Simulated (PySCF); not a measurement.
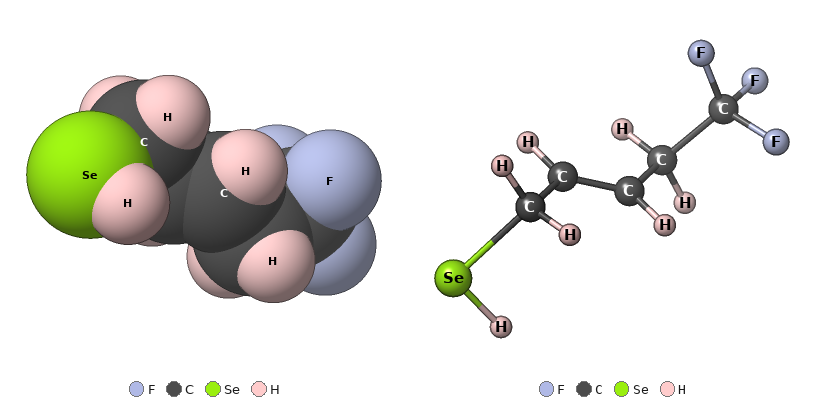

Two views of one molecule.

Computed geometry: GFN2-xTB optimisation. No frequency run is at hand to confirm it as a minimum.

> What is the molecular formula?

C5H7F3Se, 16 atoms: 5 carbon, 7 hydrogen, 3 fluorine and 1 selenium.

> Which point group does it belong to?

C1.

> Describe its rings.

It has no ring.

> What is its SMILES?

FC(F)(F)C/C=C/C[SeH]

More results for the same structure follow; atom numbers are the same in all pictures, views and colours differ.

### Electronic properties

No frequency run is at hand to confirm it as a minimum. Level of theory: PBE0/pcSseg-1, gas phase (PySCF 2.14.0).

Computed properties:

- dipole moment: 1.26 D
- HOMO energy (Kohn–Sham orbital): −6.70 eV
- LUMO energy (Kohn–Sham orbital): −0.65 eV
- HOMO–LUMO gap: 6.05 eV

### Bond orders

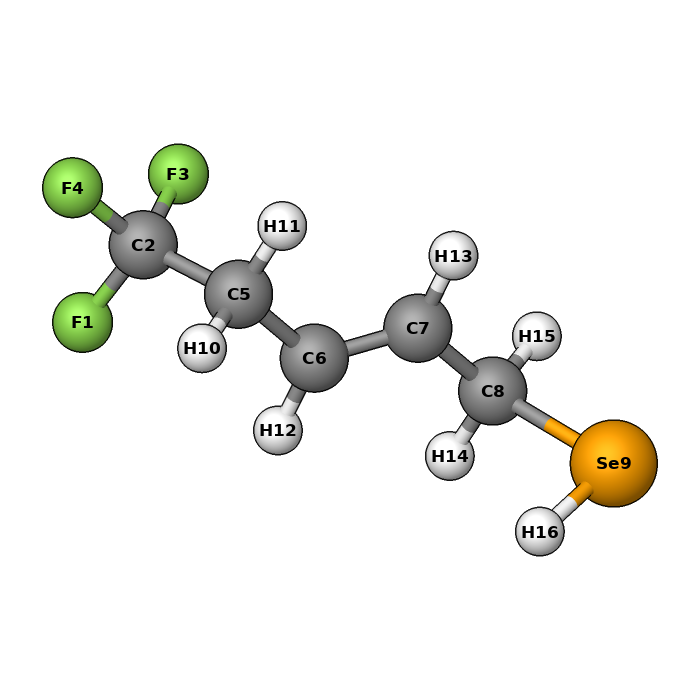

Every bond is drawn as one stick. No frequency run is at hand to confirm it as a minimum. Computed with PBE0/pcSseg-1 (PySCF 2.14.0).

> Which bond between heavy atoms has the highest Mayer bond order?

C6–C7, 1.83, at a length of 1.325 Å.

List the Mayer bond orders of F1–C2, C2–F3, C2–F4, C2–C5, C5–C6, C6–C7, C7–C8, C8–Se9 (bonds between heavy atoms, one of each equivalent set).

```csv
bond,Mayer order,length (Å)
F1–C2,1.00,1.341
C2–F3,1.01,1.341
C2–F4,1.00,1.343
C2–C5,1.01,1.519
C5–C6,1.03,1.499
C6–C7,1.83,1.325
C7–C8,1.03,1.478
C8–Se9,1.01,1.995
```

### NMR shielding

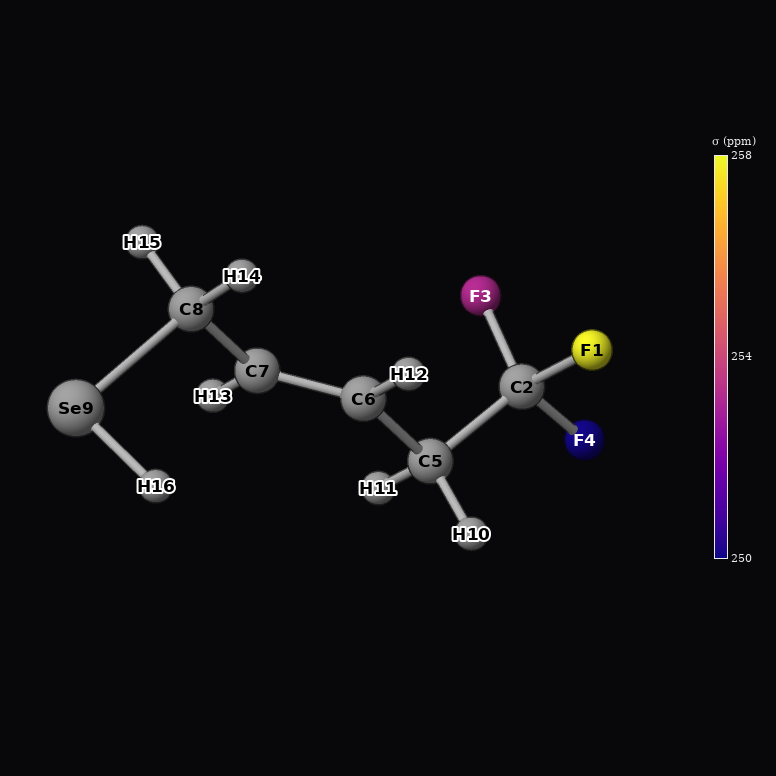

Atoms are coloured by their isotropic NMR shieldings (F only, the others grey). No frequency run is at hand to confirm it as a minimum. Level of theory: GIAO PBE0/pcSseg-1 NMR shielding, non-relativistic, gas phase (PySCF 2.14.0).

Give the isotropic NMR shieldings of the F atoms atom by atom.

```json
{"atom": "F1", "σ (ppm)": "257.9"}
{"atom": "F3", "σ (ppm)": "253.2"}
{"atom": "F4", "σ (ppm)": "250.1"}
```

The geometry is semi-empirical. Around Se such bond lengths and angles can be off by a tenth of an ångström or more and by several degrees, and values that hang on the shape move with them.

Run time: the PBE0/pcSseg-1 NMR shielding run behind this (16 atoms in its input) took 38 s of wall time on one thread (processor not recorded).
